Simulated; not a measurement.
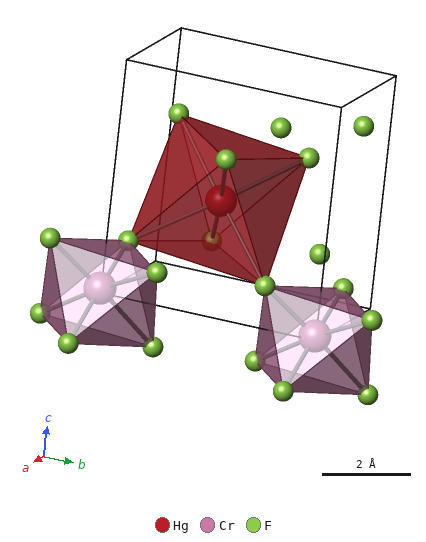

Fig. 1: The structure as given in the input (polyhedral view of the cell of the calculation, set on other vectors, seen slightly off an axis; polyhedra are completed across the faces of the cell).

## Single-point calculation of CrHgF6 (part 1 of 6)

CrHgF6 (8 atoms in the cell), computed with DFT with r2SCAN, PAW plane waves, Ueff = 6.02 eV on Cr d, spin-polarised.

The structure is a cell in which some sites were substituted by a generator. Figures and captions count atoms from 1; the log counts them from 0 in places.

### Output
```
Engine: dft, x86_64-unknown-linux-gnu
Pseudopotentials: kind: paw
Pseudopotential: Hg, paw, valence charge 20, recommended cutoff 500 eV (meta_gga), Hg.paw
Pseudopotential: Cr, paw, valence charge 14, recommended cutoff 500 eV (meta_gga), Cr.paw
Pseudopotential: F, paw, valence charge 7, recommended cutoff 500 eV (meta_gga), F.paw
Functional definition: r2SCAN
  parameter k0 = 0.174
  parameter k1 = 0.065
  parameter a1 = 4.9479
  exchange = r2scan_x(k0 = k0, k1 = k1, a1 = a1)
  correlation = r2scan_c
Crystal: 8 atoms, lattice volume = 114.301 Å³
Basis set: ecut = 500 eV, 2917 PW (Γ), exchange–correlation on 160×160×180 points (64 copies of the dense FFT grid, shifted against one another)
Bands: 47, of which v1, the nominal top of the filled ones, is band 38 counted from 1 (37 counted from 0)
Symmetry: 1 space group operations
Space group: P1 (ITA 1), of the structure as read, at distance tolerance 4.9e-5 Å
Magnetic group: BNS 1.1 (UNI 1), of the structure as read, at distance tolerance 4.9e-5 Å
k-points: 32 of 64 (time reversal used)
Non-local potential: Hg, projectors of the file, l = 0: 3, l = 1: 2, l = 2: 2, l = 3: 1
Non-local potential: Cr, projectors of the file, l = 0: 3, l = 1: 2, l = 2: 3, l = 3: 1
Non-local potential: F, projectors of the file, l = 0: 2, l = 1: 2, l = 2: 1
PAW form: soft (Blöchl's): semilocal exchange-correlation on the pseudo side does not see the compensation charge
PAW frozen core: Hg, regenerated for the run's functional (the file was generated under x = pbe(κ = 0.804, μ = 0.2195149727645171), c = pbe(β = 0.06672455060314922))
PAW frozen core: Cr, regenerated for the run's functional (the file was generated under x = pbe(κ = 0.804, μ = 0.2195149727645171), c = pbe(β = 0.06672455060314922))
PAW frozen core: F, regenerated for the run's functional (the file was generated under x = pbe(κ = 0.804, μ = 0.2195149727645171), c = pbe(β = 0.06672455060314922))
PAW one-centre angular grid: Hg, 590 points (default); XC on 160 Gauss nodes
PAW one-centre angular grid: Cr, 590 points (default); XC on 160 Gauss nodes
PAW one-centre angular grid: F, 302 points (default); XC on 160 Gauss nodes
Initial density: superposition of atomic densities (chi_scale 0.1, normalization cell, long waves kept (reshape's long-wave potential 0.16 eV rms))
Starting moments: Σ|m| = 1.3 μB on 1 of 8 sites
Initial wavefunctions: pseudopotential atomic-orbital guess
Functional: x = r2scan, c = r2scan; τ floored in thin density (d = 2e-4 eV/Å³)
SCF iter   1: F=—  HF=-22074.445909 eV  |F-HF|=—  |Δ(HF+E_count)|=         —  Δρ=7.08e-2 (↑7.08e-2 ↓6.54e-2)  dr2=1.94e1  dr2_τ=1.13e-1  dr2_m=3.62e-1  M=1.959 μB ∫|m|=2.056 μB  β_m=1.00  ethr=3.10e-3  ⟨swp⟩=6.1  Hψ=11589  notcnv=0
preconditioner: auto → none  [metal: Δε(μ)=0.008 eV  Ē_g=13.859 eV  σ=0.031 eV  W_gap=0.06  n_scr=28 (ndim 8)  ℏωp=26.9 eV  f_vac=0.174  D(μ)=8.91/eV (n_scr^D=106)  sad-step TF]
SCF iter   2: F=—  HF=-22071.266437 eV  |F-HF|=—  |Δ(HF+E_count)|=    3.18e0  Δρ=3.79e-2 (↑3.79e-2 ↓3.66e-2)  dr2=7.73e0  dr2_τ=8.22e-2  dr2_m=6.25e-2  M=2.000 μB ∫|m|=2.121 μB  β_m=1.00  ethr=3.10e-3  ⟨swp⟩=2.5  Hψ=6717  notcnv=0  defer=160  κ⁻¹=1.0e0(r=1)
SCF iter   3: F=—  HF=-22069.925499 eV  |F-HF|=—  |Δ(HF+E_count)|=    1.34e0  Δρ=2.78e-2 (↑2.78e-2 ↓1.98e-2)  dr2=2.43e0  dr2_τ=6.66e-2  dr2_m=4.26e-2  M=2.000 μB ∫|m|=2.188 μB  β_m=1.00  ethr=3.10e-3  ⟨swp⟩=3.6  Hψ=6119  notcnv=0  defer=162  κ⁻¹=7.2e-1(r=2)
SCF iter   4: F=—  HF=-22070.132927 eV  |F-HF|=—  |Δ(HF+E_count)|=   2.07e-1  Δρ=1.39e-2 (↑1.39e-2 ↓1.06e-2)  dr2=3.00e-1  dr2_τ=1.32e-2  dr2_m=1.28e-2  M=2.000 μB ∫|m|=2.093 μB  β_m=1.00  ethr=3.10e-3  ⟨swp⟩=2.0  Hψ=3946  notcnv=0  defer=173  κ⁻¹=1.8e-2(r=3)
SCF iter   5: F=—  HF=-22070.527879 eV  |F-HF|=—  |Δ(HF+E_count)|=   3.95e-1  Δρ=6.94e-3 (↑6.94e-3 ↓5.30e-3)  dr2=6.23e-2  dr2_τ=2.21e-3  dr2_m=3.44e-3  M=2.000 μB ∫|m|=2.056 μB  β_m=0.30  ethr=3.95e-4  ⟨swp⟩=2.6  Hψ=5692  notcnv=0  defer=173  κ⁻¹=2.2e-3(r=4)
SCF iter   6: F=—  HF=-22070.739793 eV  |F-HF|=—  |Δ(HF+E_count)|=   2.12e-1  Δρ=5.10e-3 (↑5.10e-3 ↓3.18e-3)  dr2=2.33e-2  dr2_τ=6.11e-4  dr2_m=6.09e-3  M=2.000 μB ∫|m|=2.042 μB  β_m=0.30  ethr=8.20e-5  ⟨swp⟩=2.0  Hψ=3603  notcnv=0  defer=173  κ⁻¹=9.6e-4(r=5)
SCF iter   7: F=—  HF=-22070.858730 eV  |F-HF|=—  |Δ(HF+E_count)|=   1.19e-1  Δρ=3.41e-3 (↑3.41e-3 ↓2.71e-3)  dr2=3.50e-3  dr2_τ=2.94e-4  dr2_m=7.50e-3  M=2.000 μB ∫|m|=2.037 μB  β_m=0.30  ethr=3.06e-5  ⟨swp⟩=2.0  Hψ=5414  notcnv=0  defer=173  κ⁻¹=7.6e-5(r=6)
SCF iter   8: F=—  HF=-22070.922526 eV  |F-HF|=—  |Δ(HF+E_count)|=   6.38e-2  Δρ=3.14e-3 (↑3.14e-3 ↓2.40e-3)  dr2=1.04e-3  dr2_τ=1.95e-4  dr2_m=7.80e-3  M=2.000 μB ∫|m|=2.038 μB  β_m=0.30  ethr=4.60e-6  ⟨swp⟩=2.0  Hψ=5561  notcnv=0  defer=173  κ⁻¹=5.8e-6(r=7)
SCF iter   9: F=—  HF=-22070.960570 eV  |F-HF|=—  |Δ(HF+E_count)|=   3.80e-2  Δρ=2.96e-3 (↑2.96e-3 ↓2.41e-3)  dr2=5.08e-4  dr2_τ=1.74e-4  dr2_m=7.45e-3  M=2.000 μB ∫|m|=2.041 μB  β_m=0.30  ethr=1.37e-6  ⟨swp⟩=2.0  Hψ=5615  notcnv=0  defer=173  κ⁻¹=2.8e-6(r=8)
SCF iter  10: F=—  HF=-22070.984492 eV  |F-HF|=—  |Δ(HF+E_count)|=   2.39e-2  Δρ=2.65e-3 (↑2.65e-3 ↓2.40e-3)  dr2=1.57e-4  dr2_τ=1.52e-4  dr2_m=6.61e-3  M=2.000 μB ∫|m|=2.045 μB  β_m=0.30  ethr=6.68e-7  ⟨swp⟩=2.0  Hψ=5206  notcnv=0  defer=173  κ⁻¹=2.6e-7(r=8)
SCF iter  11: F=—  HF=-22070.999947 eV  |F-HF|=—  |Δ(HF+E_count)|=   1.55e-2  Δρ=2.43e-3 (↑2.20e-3 ↓2.43e-3)  dr2=1.06e-4  dr2_τ=1.29e-4  dr2_m=5.59e-3  M=2.000 μB ∫|m|=2.048 μB  β_m=0.30  ethr=2.07e-7  ⟨swp⟩=2.0  Hψ=5127  notcnv=0  defer=173  κ⁻¹=6.7e-7(r=8)
SCF iter  12: F=—  HF=-22071.010143 eV  |F-HF|=—  |Δ(HF+E_count)|=   1.02e-2  Δρ=2.28e-3 (↑2.28e-3 ↓1.87e-3)  dr2=2.97e-4  dr2_τ=1.02e-4  dr2_m=4.47e-3  M=2.000 μB ∫|m|=2.052 μB  β_m=0.30  ethr=1.40e-7  ⟨swp⟩=2.0  Hψ=5232  notcnv=0  defer=173  κ⁻¹=2.7e-5(r=8)
SCF iter  13: F=—  HF=-22071.016982 eV  |F-HF|=—  |Δ(HF+E_count)|=   6.84e-3  Δρ=1.95e-3 (↑1.95e-3 ↓1.75e-3)  dr2=7.37e-5  dr2_τ=8.13e-5  dr2_m=3.57e-3  M=2.000 μB ∫|m|=2.055 μB  β_m=0.30  ethr=1.40e-7  ⟨swp⟩=2.0  Hψ=5132  notcnv=0  defer=174  κ⁻¹=1.5e-5(r=8)
SCF iter  14: F=—  HF=-22071.021714 eV  |F-HF|=—  |Δ(HF+E_count)|=   4.73e-3  Δρ=1.77e-3 (↑1.77e-3 ↓1.49e-3)  dr2=1.25e-4  dr2_τ=6.29e-5  dr2_m=2.76e-3  M=2.000 μB ∫|m|=2.058 μB  β_m=0.30  ethr=9.69e-8  ⟨swp⟩=2.0  Hψ=5101  notcnv=0  defer=174  κ⁻¹=4.7e-6(r=8)
SCF iter  15: F=—  HF=-22071.024939 eV  |F-HF|=—  |Δ(HF+E_count)|=   3.23e-3  Δρ=1.45e-3 (↑1.41e-3 ↓1.45e-3)  dr2=4.16e-6  dr2_τ=5.02e-5  dr2_m=2.14e-3  M=2.000 μB ∫|m|=2.061 μB  β_m=1.20  ethr=9.69e-8  ⟨swp⟩=2.0  Hψ=5216  notcnv=0  defer=187
Mixer restart at iter 15: flushing history
spin-set hold released at iteration 15 (site moments' squared step at or under half its running peak, from the soft ceiling on): the magnetisation degrees of freedom join the quasi-Newton model from the next iteration; the mixer history was flushed
SCF iter  16: F=—  HF=-22071.027262 eV  |F-HF|=—  |Δ(HF+E_count)|=   2.32e-3  Δρ=2.62e-4 (↑2.62e-4 ↓2.12e-4)  dr2=6.75e-6  dr2_τ=7.35e-6  dr2_m=5.41e-5  M=2.000 μB ∫|m|=2.067 μB  β_m=1.20  ethr=5.48e-9  ⟨swp⟩=3.0  Hψ=7616  notcnv=0  defer=203  κ⁻¹=1.0e0(r=1)
SCF iter  17: F=—  HF=-22071.029432 eV  |F-HF|=—  |Δ(HF+E_count)|=   2.17e-3  Δρ=2.23e-4 (↑2.23e-4 ↓1.76e-4)  dr2=1.40e-5  dr2_τ=1.22e-6  dr2_m=2.91e-5  M=2.000 μB ∫|m|=2.070 μB  β_m=1.20  ethr=5.48e-9  ⟨swp⟩=3.0  Hψ=6312  notcnv=0  defer=205  κ⁻¹=8.0e-2(r=2)
SCF iter  18: F=—  HF=-22071.032980 eV  |F-HF|=—  |Δ(HF+E_count)|=   3.55e-3  Δρ=2.30e-4 (↑2.30e-4 ↓1.62e-4)  dr2=3.79e-5  dr2_τ=2.03e-6  dr2_m=3.30e-6  M=2.000 μB ∫|m|=2.077 μB  β_m=1.20  ethr=5.48e-9  ⟨swp⟩=3.0  Hψ=7701  notcnv=0  defer=218  κ⁻¹=9.5e-3(r=3)
SCF iter  19: F=—  HF=-22071.033269 eV  |F-HF|=—  |Δ(HF+E_count)|=   2.89e-4  Δρ=1.93e-4 (↑1.93e-4 ↓1.23e-4)  dr2=2.42e-5  dr2_τ=1.19e-6  dr2_m=1.87e-6  M=2.000 μB ∫|m|=2.078 μB  β_m=1.20  ethr=5.48e-9  ⟨swp⟩=2.0  Hψ=5216  notcnv=0  defer=238  κ⁻¹=7.4e-3(r=4)
SCF iter  20: F=—  HF=-22071.033547 eV  |F-HF|=—  |Δ(HF+E_count)|=   2.78e-4  Δρ=1.60e-4 (↑1.60e-4 ↓9.43e-5)  dr2=1.82e-5  dr2_τ=7.22e-7  dr2_m=1.74e-6  M=2.000 μB ∫|m|=2.078 μB  β_m=1.20  ethr=5.48e-9  ⟨swp⟩=2.3  Hψ=5271  notcnv=0  defer=238  κ⁻¹=6.9e-3(r=5)
SCF iter  21: F=—  HF=-22071.033817 eV  |F-HF|=—  |Δ(HF+E_count)|=   2.70e-4  Δρ=1.46e-4 (↑1.46e-4 ↓7.94e-5)  dr2=1.16e-5  dr2_τ=5.52e-7  dr2_m=1.54e-6  M=2.000 μB ∫|m|=2.079 μB  β_m=1.20  ethr=5.48e-9  ⟨swp⟩=2.4  Hψ=5569  notcnv=0  defer=238  κ⁻¹=8.3e-4(r=6)
SCF iter  22: F=—  HF=-22071.033927 eV  |F-HF|=—  |Δ(HF+E_count)|=   1.10e-4  Δρ=1.46e-4 (↑1.46e-4 ↓7.75e-5)  dr2=1.14e-5  dr2_τ=5.37e-7  dr2_m=1.48e-6  M=2.000 μB ∫|m|=2.079 μB  β_m=1.20  ethr=5.48e-9  ⟨swp⟩=2.0  Hψ=4272  notcnv=0  defer=238  κ⁻¹=9.2e-5(r=7)
SCF iter  23: F=—  HF=-22071.034037 eV  |F-HF|=—  |Δ(HF+E_count)|=   1.10e-4  Δρ=1.46e-4 (↑1.46e-4 ↓7.63e-5)  dr2=1.14e-5  dr2_τ=5.31e-7  dr2_m=1.47e-6  M=2.000 μB ∫|m|=2.079 μB  β_m=1.20  ethr=5.48e-9  ⟨swp⟩=2.0  Hψ=4241  notcnv=0  defer=238  κ⁻¹=3.5e-6(r=8)
SCF iter  24: F=—  HF=-22071.034679 eV  |F-HF|=—  |Δ(HF+E_count)|=   6.42e-4  Δρ=1.48e-4 (↑1.48e-4 ↓7.26e-5)  dr2=1.13e-5  dr2_τ=5.40e-7  dr2_m=1.65e-6  M=2.000 μB ∫|m|=2.079 μB  β_m=1.20  ethr=5.48e-9  ⟨swp⟩=3.0  Hψ=6368  notcnv=0  defer=238  κ⁻¹=4.1e-6(r=8)
SCF iter  25: F=—  HF=-22071.035020 eV  |F-HF|=—  |Δ(HF+E_count)|=   3.41e-4  Δρ=1.47e-4 (↑1.47e-4 ↓7.27e-5)  dr2=1.13e-5  dr2_τ=5.44e-7  dr2_m=1.63e-6  M=2.000 μB ∫|m|=2.079 μB  β_m=1.20  ethr=5.48e-9  ⟨swp⟩=2.5  Hψ=5768  notcnv=0  defer=244  κ⁻¹=4.6e-6(r=8)
SCF iter  26: F=—  HF=-22071.034816 eV  |F-HF|=—  |Δ(HF+E_count)|=   2.03e-4  Δρ=1.48e-4 (↑1.48e-4 ↓7.30e-5)  dr2=1.14e-5  dr2_τ=5.47e-7  dr2_m=1.64e-6  M=2.000 μB ∫|m|=2.079 μB  β_m=1.20  ethr=5.48e-9  ⟨swp⟩=2.1  Hψ=4883  notcnv=0  defer=244  κ⁻¹=3.0e-4(r=8)
SCF iter  27: F=—  HF=-22071.035116 eV  |F-HF|=—  |Δ(HF+E_count)|=   3.00e-4  Δρ=1.45e-4 (↑1.45e-4 ↓7.45e-5)  dr2=1.13e-5  dr2_τ=5.31e-7  dr2_m=1.44e-6  M=2.000 μB ∫|m|=2.079 μB  β_m=1.20  ethr=5.48e-9  ⟨swp⟩=2.5  Hψ=5629  notcnv=0  defer=244  κ⁻¹=1.2e-4(r=8)
SCF iter  28: F=—  HF=-22071.035026 eV  |F-HF|=—  |Δ(HF+E_count)|=   8.98e-5  Δρ=1.45e-4 (↑1.45e-4 ↓7.41e-5)  dr2=1.14e-5  dr2_τ=5.30e-7  dr2_m=1.47e-6  M=2.000 μB ∫|m|=2.079 μB  β_m=1.20  ethr=5.48e-9  ⟨swp⟩=2.0  Hψ=4160  notcnv=0  defer=244  κ⁻¹=4.4e-4(r=8)
SCF iter  29: F=—  HF=-22071.035098 eV  |F-HF|=—  |Δ(HF+E_count)|=   7.11e-5  Δρ=1.46e-4 (↑1.46e-4 ↓7.47e-5)  dr2=1.14e-5  dr2_τ=5.32e-7  dr2_m=1.45e-6  M=2.000 μB ∫|m|=2.079 μB  β_m=1.20  ethr=5.48e-9  ⟨swp⟩=2.0  Hψ=4121  notcnv=0  defer=244  κ⁻¹=6.5e-3(r=8)
SCF iter  30: F=—  HF=-22071.035122 eV  |F-HF|=—  |Δ(HF+E_count)|=   2.45e-5  Δρ=1.46e-4 (↑1.46e-4 ↓7.49e-5)  dr2=1.15e-5  dr2_τ=5.35e-7  dr2_m=1.46e-6  M=2.000 μB ∫|m|=2.079 μB  β_m=1.20  ethr=5.48e-9  ⟨swp⟩=1.0  Hψ=2753  notcnv=0  defer=244  κ⁻¹=5.1e-3(r=8)
SCF iter  31: F=—  HF=-22071.034185 eV  |F-HF|=—  |Δ(HF+E_count)|=   9.37e-4  Δρ=1.47e-4 (↑1.47e-4 ↓7.48e-5)  dr2=1.15e-5  dr2_τ=5.43e-7  dr2_m=1.52e-6  M=2.000 μB ∫|m|=2.079 μB  β_m=1.20  ethr=5.48e-9  ⟨swp⟩=3.0  Hψ=6557  notcnv=0  defer=244  κ⁻¹=3.9e-3(r=8)
SCF iter  32: F=—  HF=-22071.035258 eV  |F-HF|=—  |Δ(HF+E_count)|=   1.07e-3  Δρ=1.48e-4 (↑1.48e-4 ↓7.41e-5)  dr2=1.14e-5  dr2_τ=5.44e-7  dr2_m=1.59e-6  M=2.000 μB ∫|m|=2.079 μB  β_m=1.20  ethr=5.48e-9  ⟨swp⟩=3.0  Hψ=6802  notcnv=0  defer=244  κ⁻¹=5.9e-3(r=8)
SCF iter  33: F=—  HF=-22071.037159 eV  |F-HF|=—  |Δ(HF+E_count)|=   1.90e-3  Δρ=1.85e-4 (↑1.85e-4 ↓7.47e-5)  dr2=1.67e-5  dr2_τ=8.15e-7  dr2_m=5.26e-6  M=2.000 μB ∫|m|=2.080 μB  β_m=1.20  ethr=5.48e-9  ⟨swp⟩=3.4  Hψ=8066  notcnv=0  defer=244  κ⁻¹=2.0e-4(r=8)
SCF iter  34: F=—  HF=-22071.039940 eV  |F-HF|=—  |Δ(HF+E_count)|=   2.78e-3  Δρ=1.63e-3 (↑1.63e-3 ↓1.66e-4)  dr2=1.08e-3  dr2_τ=5.28e-5  dr2_m=7.52e-4  M=2.000 μB ∫|m|=2.088 μB  β_m=1.20  ethr=5.48e-9  ⟨swp⟩=4.3  Hψ=9755  notcnv=0  defer=247  κ⁻¹=1.1e-6(r=8)
SCF iter  35: F=—  HF=-22071.031349 eV  |F-HF|=—  |Δ(HF+E_count)|=   8.59e-3  Δρ=3.01e-4 (↑3.01e-4 ↓4.40e-5)  dr2=2.51e-5  dr2_τ=2.00e-6  dr2_m=2.63e-5  M=2.000 μB ∫|m|=2.079 μB  β_m=1.20  ethr=5.48e-9  ⟨swp⟩=5.0  Hψ=11015  notcnv=0  defer=256  κ⁻¹=8.8e-7(r=8)
SCF iter  36: F=—  HF=-22071.030258 eV  |F-HF|=—  |Δ(HF+E_count)|=   1.09e-3  Δρ=2.83e-4 (↑2.83e-4 ↓4.24e-5)  dr2=2.17e-5  dr2_τ=1.87e-6  dr2_m=2.31e-5  M=2.000 μB ∫|m|=2.079 μB  β_m=1.20  ethr=5.48e-9  ⟨swp⟩=3.2  Hψ=7144  notcnv=0  defer=256  κ⁻¹=3.1e-6(r=8)
SCF iter  37: F=—  HF=-22071.027505 eV  |F-HF|=—  |Δ(HF+E_count)|=   2.75e-3  Δρ=6.06e-4 (↑6.06e-4 ↓6.86e-5)  dr2=1.22e-4  dr2_τ=7.80e-6  dr2_m=1.05e-4  M=2.000 μB ∫|m|=2.080 μB  β_m=1.20  ethr=5.48e-9  ⟨swp⟩=3.5  Hψ=8403  notcnv=0  defer=256  κ⁻¹=2.9e-6(r=8)
SCF iter  38: F=—  HF=-22071.035405 eV  |F-HF|=—  |Δ(HF+E_count)|=   7.90e-3  Δρ=3.16e-4 (↑3.16e-4 ↓3.00e-5)  dr2=3.03e-5  dr2_τ=2.18e-6  dr2_m=2.91e-5  M=2.000 μB ∫|m|=2.078 μB  β_m=1.20  ethr=5.48e-9  ⟨swp⟩=4.3  Hψ=9386  notcnv=0  defer=256  κ⁻¹=2.7e-6(r=8)
SCF iter  39: F=—  HF=-22071.037208 eV  |F-HF|=—  |Δ(HF+E_count)|=   1.80e-3  Δρ=3.12e-4 (↑3.12e-4 ↓2.16e-5)  dr2=3.03e-5  dr2_τ=2.08e-6  dr2_m=2.74e-5  M=2.000 μB ∫|m|=2.079 μB  β_m=1.20  ethr=5.48e-9  ⟨swp⟩=3.4  Hψ=7805  notcnv=0  defer=256  κ⁻¹=4.4e-6(r=8)
SCF iter  40: F=—  HF=-22071.040510 eV  |F-HF|=—  |Δ(HF+E_count)|=   3.30e-3  Δρ=3.52e-4 (↑3.52e-4 ↓3.24e-5)  dr2=4.73e-5  dr2_τ=2.50e-6  dr2_m=3.38e-5  M=2.000 μB ∫|m|=2.081 μB  β_m=1.20  ethr=5.48e-9  ⟨swp⟩=3.5  Hψ=8574  notcnv=0  defer=256  κ⁻¹=9.3e-6(r=8)
SCF iter  41: F=—  HF=-22071.039181 eV  |F-HF|=—  |Δ(HF+E_count)|=   1.33e-3  Δρ=2.63e-4 (↑2.63e-4 ↓1.92e-5)  dr2=1.99e-5  dr2_τ=1.48e-6  dr2_m=1.90e-5  M=2.000 μB ∫|m|=2.080 μB  β_m=1.20  ethr=5.48e-9  ⟨swp⟩=3.3  Hψ=7537  notcnv=0  defer=256  κ⁻¹=9.7e-6(r=8)
SCF iter  42: F=—  HF=-22071.040873 eV  |F-HF|=—  |Δ(HF+E_count)|=   1.69e-3  Δρ=4.61e-4 (↑4.61e-4 ↓4.45e-5)  dr2=9.07e-5  dr2_τ=4.18e-6  dr2_m=5.73e-5  M=2.000 μB ∫|m|=2.082 μB  β_m=1.20  ethr=5.48e-9  ⟨swp⟩=3.4  Hψ=8147  notcnv=0  defer=256  κ⁻¹=1.5e-5(r=8)
SCF iter  43: F=—  HF=-22071.041282 eV  |F-HF|=—  |Δ(HF+E_count)|=   4.09e-4  Δρ=8.32e-4 (↑8.32e-4 ↓8.85e-5)  dr2=2.92e-4  dr2_τ=1.35e-5  dr2_m=1.92e-4  M=2.000 μB ∫|m|=2.084 μB  β_m=1.20  ethr=5.48e-9  ⟨swp⟩=3.2  Hψ=7474  notcnv=0  defer=256  κ⁻¹=3.0e-5(r=8)
```

The run behind this (8 atoms in its input) needed 26 min of wall time on one thread of Intel Xeon Platinum 8488C (Sapphire Rapids), with a peak memory of 1.5 GiB. Command: `dft run input.yaml --threads 1 --pin off --max-ram 2560MiB --backend cpu --events-out ev --progress --plain --runs-dir out`. The host was shared with other jobs. The program was a development build.
